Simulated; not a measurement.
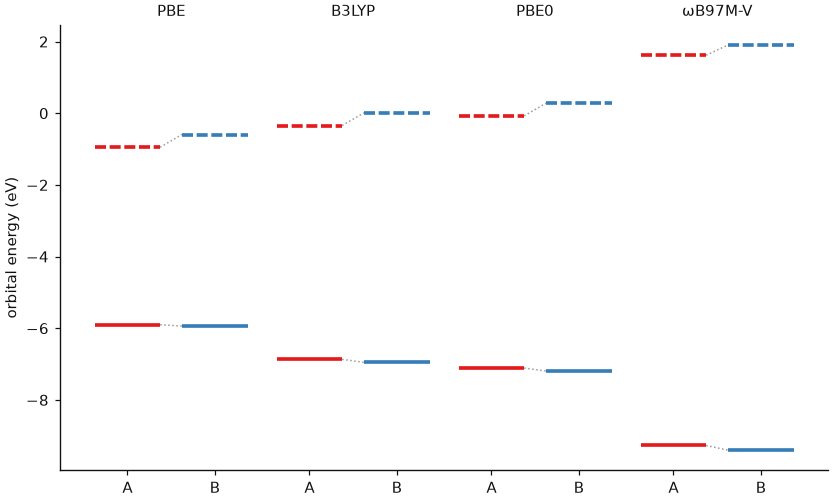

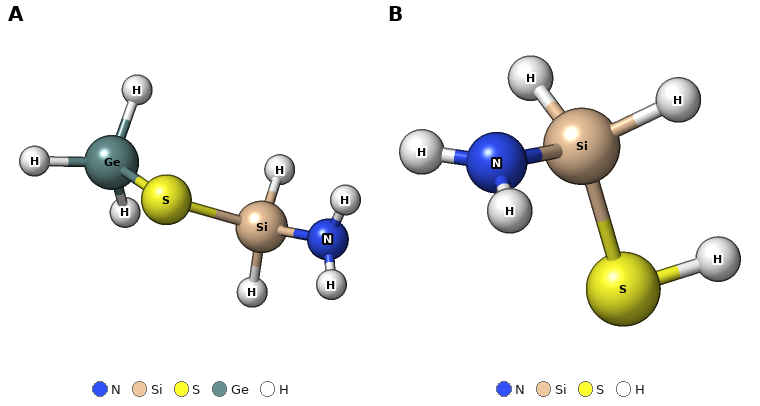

One change: A, GeSiNH₇S (SMILES N[SiH2][S][GeH3]), becomes B, SiNH₅S (SMILES N[SiH2]S). GeH₃ on S is replaced by H. HOMO (solid) and LUMO (dashed) computed in def2-TZVPP at PBE0-D4/def2-TZVP geometries, both minima by their frequencies, gas phase. Empty levels above zero depend strongly on the basis.

**What does the change do to HOMO and LUMO?**

PBE: the HOMO falls by 0.04 eV, the LUMO rises by 0.35 eV, and the separation goes from 4.95 to 5.34 eV. B3LYP: the HOMO falls by 0.08 eV, the LUMO rises by 0.35 eV, and the separation goes from 6.53 to 6.96 eV. PBE0: the HOMO falls by 0.09 eV, the LUMO rises by 0.35 eV, and the separation goes from 7.04 to 7.47 eV. ωB97M-V: the HOMO falls by 0.13 eV, the LUMO rises by 0.29 eV, and the separation goes from 10.89 to 11.31 eV.

**Do the functionals agree on the effect?**

They agree on the direction for both levels; the HOMO shift lies between −0.13 and −0.04 eV and the LUMO shift between 0.29 and 0.35 eV, while the separations themselves differ by up to 6.0 eV between functionals.

Caveats: one conformer of each flexible molecule.
